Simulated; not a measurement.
# States layer by layer in four layers of alpha-In₂Se₃ ferroelectric layer

The density of states of four layers of alpha-In₂Se₃ ferroelectric layer, projected onto the atoms of each layer (PBE-D3(BJ), 12 × 12 k-points in the plane). Symbols along the top name the layers, the dashed line is the Fermi level. The brightest or darkest 1 % of values share one colour.

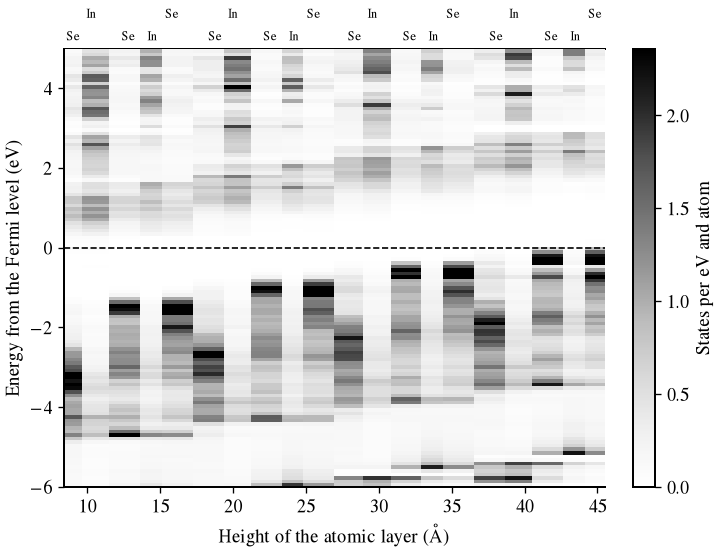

Within 1 eV of the Fermi level the Se layer at 44.8 Å has the most states, 1.09 per eV and atom, and the In layers at 24.2, 29.5 and 33.7 Å the fewest, 0.04. Spin–orbit coupling is left out. The sheet is a model: the run doesn't tell whether it can be made.

Values given without a source come from calculations.

Run time: 11 min on 4 threads of Arm Neoverse N1, shared host (SCF, bands and DOS, PBE-D3(BJ), In2Se3, 20 atoms, k-mesh 12×12×1, cutoff 420 eV).
